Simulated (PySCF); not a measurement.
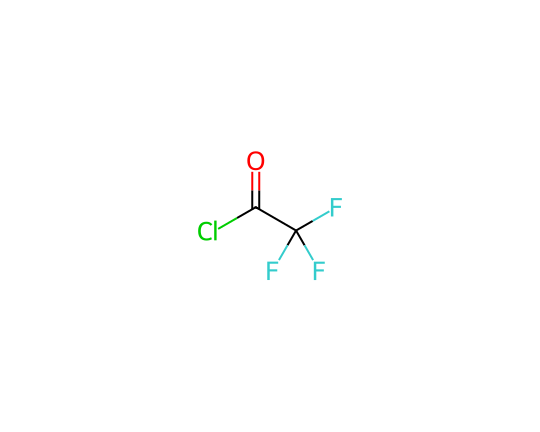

Structural formula above. The geometry was computed by an optimisation with PBE0-D3(BJ)/def2-SVP. No frequency run is at hand to confirm it as a minimum.

Describe the 3D structure.

Formula C2ClF3O. SMILES: `O=C(Cl)C(F)(F)F`. It has no ring. Among its groups: C–F bond, C–Cl bond. Coordination: 1 C trigonal planar; 1 C tetrahedral.

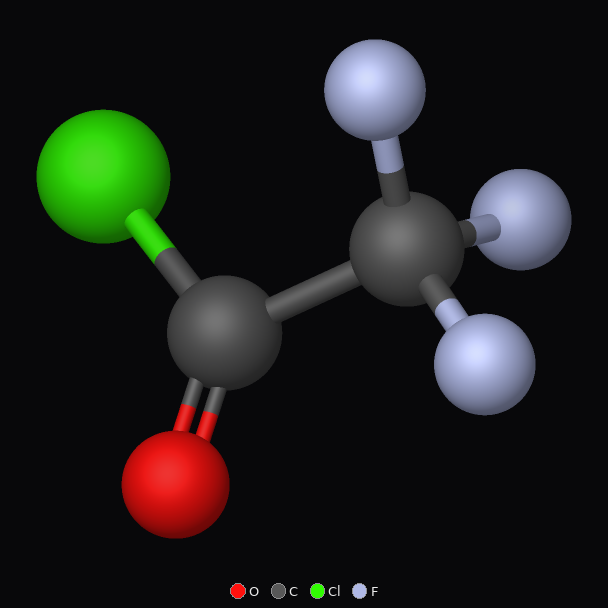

The PBE0-D3(BJ)/def2-SVP geometry optimisation behind this (7 atoms in its input) took 24 s of wall time on one thread of Arm Neoverse V1, with a peak memory of 0.42 GiB. The host was shared with other jobs, which can slow a run.
